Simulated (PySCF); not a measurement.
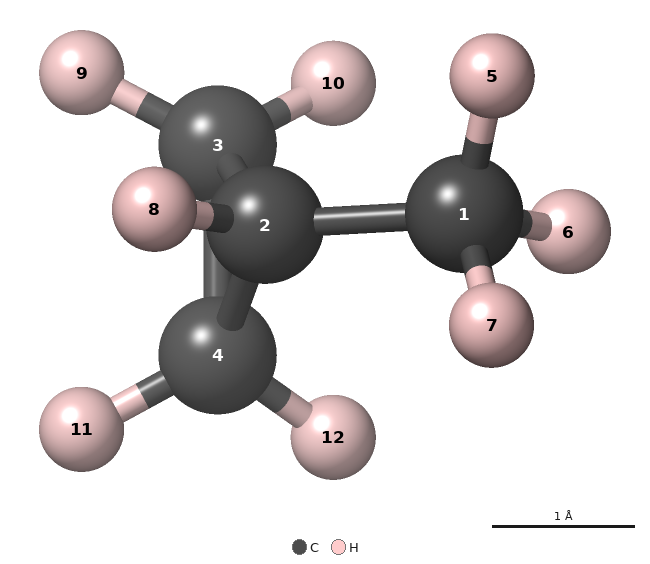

The view is orthographic, and the bar gives the scale. The computed structure is the end point of a PBE0-D3(BJ)/def2-SVP optimisation. No frequency run is at hand to confirm it as a minimum.

Reconstruct the coordinates (Å) as seen: x to the right, y up, z towards the viewer, origin at the mean of the atomic positions.

```xyz
12
C4H8
C    1.10   0.14   0.97
C   -0.31   0.06   0.44
C   -0.64   0.63  -0.91
C   -0.64  -0.86  -0.69
H    1.30   1.11   1.45
H    1.83   0.01   0.16
H    1.29  -0.65   1.72
H   -1.09   0.17   1.20
H   -1.60   1.14  -1.04
H    0.18   1.06  -1.49
H   -1.60  -1.38  -0.68
H    0.18  -1.44  -1.14
```

Timing: the PBE0-D3(BJ)/def2-SVP geometry optimisation behind this (12 atoms in its input) took 18 s of wall time on one thread (processor not recorded).
